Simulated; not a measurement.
# Single-point calculation of SrTe

- system: SrTe (Fm-3m, 2 atoms in the cell)
- method: DFT, PBEsol, plane waves, PAW, spin-orbit coupling

The structure was built on a prototype by a generator; it need not be a known phase. Figures and captions count atoms from 1; the log counts them from 0 in places.

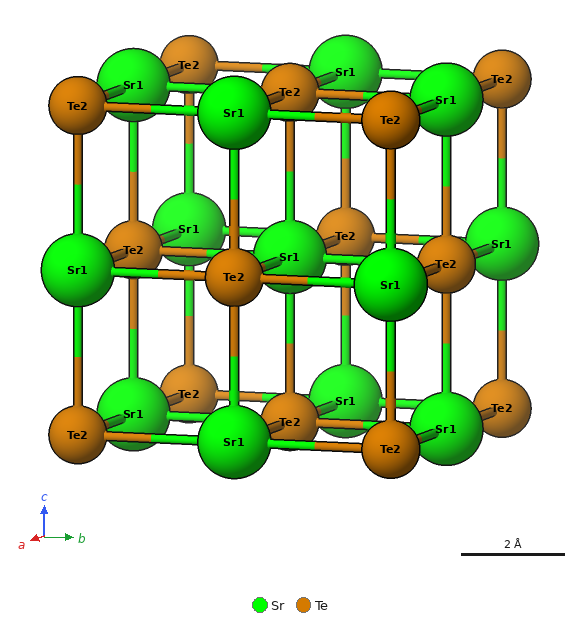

**Figure 1.** The structure (ball-and-stick view of the cell 4 times as large as that of the calculation, set on its symmetry axes, seen slightly off an axis; atoms are numbered from 1 in the order of the input). Near neighbours in the crystal (not all of them lie inside the picture): Sr has 6 Te at 3.23 Å; Te has 6 Sr at 3.23 Å.

**The input**
```yaml
crystal:
  lattice:
    - [0.0, 3.2349999084, 3.2349999084]
    - [3.2349999084, 0.0, 3.2349999084]
    - [3.2349999084, 3.2349999084, 0.0]
  atoms:
    - { symbol: Sr, position: [0.5, 0.5, 0.5] }
    - { symbol: Te, position: [0.0, 0.0, 0.0] }
basis:
  ecutwfc: 420
  ecutrho_ratio: 4
kpoints:
  mp_grid: { grid: [8, 8, 8] }
hamiltonian:
  xc: pbesol
scf:
  occupations: { method: gaussian, width: 0.05 }
  n_extra_bands: 16
output:
  forces: true
  stress: true
magnetization:
  noncollinear: true
  spin_orbit: true
```

Hardware: 4 threads of Intel Xeon @ 2.50GHz (Skylake/Cascade Lake), 189 GiB of memory available, shared host.

Command:
```bash
dft run input.yaml --threads 4 --pin off --max-ram 9216MiB --backend cpu --events-out ev --progress --plain --runs-dir out
```

**Log**
```
scf.n_extra_bands = 16 over 26 filled bands (N_el = 26.0): the run solves 42 bands
Engine: dft, x86_64-unknown-linux-gnu
Pseudopotentials: kind: paw_fr
Pseudopotential: Sr, paw_fr, valence charge 10, recommended cutoff 420 eV (normal), Sr.paw#standard-fr
Pseudopotential: Te, paw_fr, valence charge 16, recommended cutoff 420 eV (normal), Te.paw#standard-fr
Functional definition: PBEsol
  exchange = pbesol_x
  correlation = pbesol_c
non-collinear run that drives no moment, with spin-orbit: no starting moment large enough to seed its density (crystal.atoms[].spin), no starting occupations that ask for one, no magnetisation constraint and no magnetic field, so the semilocal B_xc is pinned to zero
Crystal: 2 atoms, lattice volume = 67.710 Å³
Basis set: ecut = 420 eV, 1363 PW (Γ), exchange–correlation on 64×64×64 points (8 copies of the dense FFT grid, shifted against one another)
Bands: 42, of which v1, the nominal top of the filled ones, is band 26 counted from 1 (25 counted from 0)
Symmetry: 48 space group operations + 48 with time reversal
Magnetic group: BNS 225.117 (UNI 1619), of the structure as read, at distance tolerance 4.1e-5 Å
k-points: 29 of 512
Projection manifold: j_resolved (fully-relativistic pseudo-atomic orbitals)
Non-local potential: Sr, projectors of the file, l = 0: 3, l = 1: 4, l = 2: 4
Non-local potential: Te, projectors of the file, l = 0: 2, l = 1: 4, l = 2: 4, l = 3: 4
PAW form: soft (Blöchl's): semilocal exchange-correlation on the pseudo side does not see the compensation charge
PAW frozen core: Sr, regenerated for the run's functional, and the local potential with it (the file was generated under x = pbe(κ = 0.804, μ = 0.2195149727645171), c = pbe(β = 0.06672455060314922))
PAW frozen core: Te, regenerated for the run's functional, and the local potential with it (the file was generated under x = pbe(κ = 0.804, μ = 0.2195149727645171), c = pbe(β = 0.06672455060314922))
PAW one-centre angular grid: Sr, 110 points (default); XC on 64 Gauss nodes
PAW one-centre angular grid: Te, 590 points (default); XC on 64 Gauss nodes
Initial density: superposition of atomic densities (chi_scale 0.1, normalization cell, long waves kept (reshape's long-wave potential 0.00 eV rms))
Initial wavefunctions: pseudopotential atomic-orbital guess
Functional: x = pbesol(κ = 0.804, μ = 0.12345679012345678), c = pbesol(β = 0.046)
SCF iter   1: F=—  HF=-10400.912982 eV  |F-HF|=—  |Δ(HF+E_count)|=         —  Δρ=3.20e-2  dr2=1.20e0  dr2_m=0.00e0 (ungated)  ethr=3.10e-3  |M|=0.00e0 ∫|m|=0.00e0 μB  |m|>n=0.0e0 m-floor=0.0e0 τ_xc=0.0e0  β_m=0.30  ⟨swp⟩=10.6  Hψ=4086  notcnv=0  defer=52
preconditioner: auto → none  [insulator: Δε(μ)=0.393 eV  Ē_g=9.026 eV  σ=0.050 eV  W_gap=1.00  n_scr=14 (ndim 8)  ℏωp=12.8 eV  f_vac=0.000  D(μ)=0.00/eV (n_scr^D=0)  ε∞_Penn≈3.0]
SCF iter   2: F=—  HF=-10400.483741 eV  |F-HF|=—  |Δ(HF+E_count)|=   4.29e-1  Δρ=1.57e-2  dr2=2.15e-1  dr2_m=0.00e0 (ungated)  ethr=3.10e-3  |M|=0.00e0 ∫|m|=0.00e0 μB  |m|>n=0.0e0 m-floor=0.0e0 τ_xc=0.0e0  β_m=0.39  ⟨swp⟩=3.8  Hψ=1205  notcnv=0  defer=280
SCF iter   3: F=—  HF=-10400.421237 eV  |F-HF|=—  |Δ(HF+E_count)|=   6.25e-2  Δρ=6.05e-3  dr2=2.30e-2  dr2_m=0.00e0 (ungated)  ethr=8.29e-4  |M|=0.00e0 ∫|m|=0.00e0 μB  |m|>n=0.0e0 m-floor=0.0e0 τ_xc=0.0e0  β_m=0.61  ⟨swp⟩=3.0  Hψ=832  notcnv=0  defer=280
SCF iter   4: F=—  HF=-10400.422097 eV  |F-HF|=—  |Δ(HF+E_count)|=   8.60e-4  Δρ=5.94e-4  dr2=1.80e-4  dr2_m=0.00e0 (ungated)  ethr=8.84e-5  |M|=0.00e0 ∫|m|=0.00e0 μB  |m|>n=0.0e0 m-floor=0.0e0 τ_xc=0.0e0  β_m=0.66  ⟨swp⟩=2.1  Hψ=675  notcnv=0  defer=280
SCF iter   5: F=—  HF=-10400.422216 eV  |F-HF|=—  |Δ(HF+E_count)|=   1.18e-4  Δρ=1.13e-4  dr2=5.23e-6  dr2_m=0.00e0 (ungated)  ethr=6.94e-7  |M|=0.00e0 ∫|m|=0.00e0 μB  |m|>n=0.0e0 m-floor=0.0e0 τ_xc=0.0e0  β_m=0.77  ⟨swp⟩=2.8  Hψ=840  notcnv=0  defer=280
SCF iter   6: F=—  HF=-10400.422219 eV  |F-HF|=—  |Δ(HF+E_count)|=   3.06e-6  Δρ=1.94e-5  dr2=2.84e-7  dr2_m=0.00e0 (ungated)  ethr=2.01e-8  |M|=0.00e0 ∫|m|=0.00e0 μB  |m|>n=0.0e0 m-floor=0.0e0 τ_xc=0.0e0  β_m=0.71  ⟨swp⟩=2.0  Hψ=986  notcnv=0  defer=280
SCF iter   7: F=-10400.422219 eV  HF=-10400.422219 eV  |F-HF|=2.03e-8  |Δ(HF+E_count)|=   9.49e-8  Δρ=3.87e-6  dr2=1.47e-8  dr2_m=0.00e0 (ungated)  ethr=3.85e-10  |M|=0.00e0 ∫|m|=0.00e0 μB  |m|>n=0.0e0 m-floor=0.0e0 τ_xc=0.0e0  ⟨swp⟩=5.0  Hψ=1798  notcnv=0
SCF 1 converged in 7 iterations: F = -10400.422219 eV  dr2 = 1.47e-8
  greatest PAW one-centre occupation: 0.998 electrons in one spin orbital (limit 2), on the Te atom at site 1 (counted from 0), in its partial waves of l = 2
```

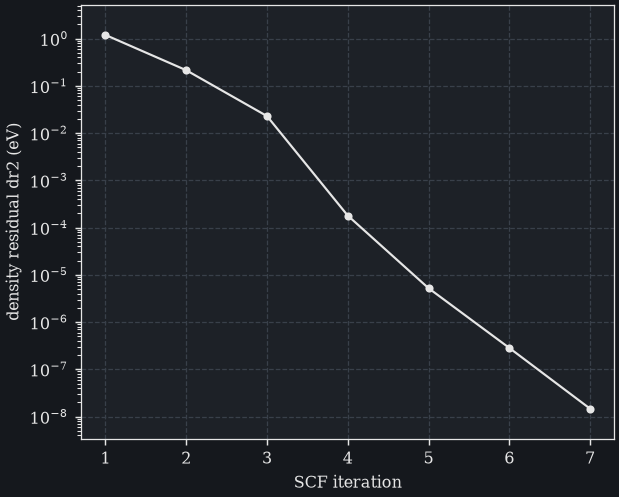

**Figure 2.** Convergence of the self-consistent field: density residual dr2 against the SCF iteration. The residual falls at every step.

```
SCF converged after 7 iterations
Magnetization: |M| = 0.0000 μB,  M = (+0.0000, +0.0000, +0.0000) μB
Absolute magnetization: 0.0000 μB (∫|m|)
  site 0: m = (+0.0000, +0.0000, +0.0000) μB, |m| = 0.0000 μB  (R = 1.33 Å)
  site 1: m = (+0.0000, +0.0000, +0.0000) μB, |m| = 0.0000 μB  (R = 1.33 Å)
Free energy (F): -10400.422219 eV
Harris-Foulkes:  -10400.422219 eV  (|F-HF|=2.03e-8)
Internal energy: -10400.422219 eV  (E = F + TS)
E sigma→0 (E₀):  -10400.422219 eV
Fermi energy:    8.433536 eV
--- Per-component energies (eV) ---
  E_band       = -350.031185
  E_kinetic    = 428.903627
  E_local      = -1999.541880  (includes V_loc(G=0)·N_el)
  E_nonlocal   = -103.347192
  E_hartree    = 1007.673956
  E_xc         = -296.736193
  E_vxc        = -267.956128  (∫ρ·V_xc dr)
  E_paw        = -7233.511711  (= ΣΔE_a)
  E_vpaw       = -423.442686  (= ΣTr[D̂ρ^β])
  E_aug_tail   = -0.000161  (compensation charges beyond the density's cutoff)
  E_ewald      = -2204.375935
  E_core_change = 0.513270  (= ΣΔE_core)
  E_smearing   = -0.000000  (= −TS)
  E_closure    = 0.000000  (closes the sum)
  Σ components = -10400.422219   (vs F -10400.422219, Δ=0.00e0)
--- Forces (eV/Å), atoms counted from 1 ---
  atom   1  Sr    -0.00000000     0.00000000    -0.00000000
  atom   2  Te     0.00000000    -0.00000000     0.00000000
  max |Σ_I F_I| component: 8.87e-30 eV/Å
--- Stress (GPa, compression-positive) ---
        2.553939       0.000000       0.000000
        0.000000       2.553939      -0.000000
        0.000000      -0.000000       2.553939
  P = ⅓ Tr σ = 2.5539 GPa (25.539 kbar)
```

**Summary**

| quantity | value |
| --- | --- |
| outcome | converged |
| space group (tolerance 0.01 Å) | Fm-3m (225) |
| electrons treated | 26 |
| free energy | −10400.4222 eV |
| Fermi energy | 8.434 eV |
| net moment of the cell | 0.00 μB |
| integrated absolute moment | 0.00 μB |
| pressure | 2.55 GPa |
| largest force (length of the vector) | under 0.001 eV/Å |
| wall time | 6.9 s (CPU time 21 s) |
| peak memory | 0.61 GiB |

**Remarks**

Settings chosen away from the usual ones: scf.n_extra_bands = 16.
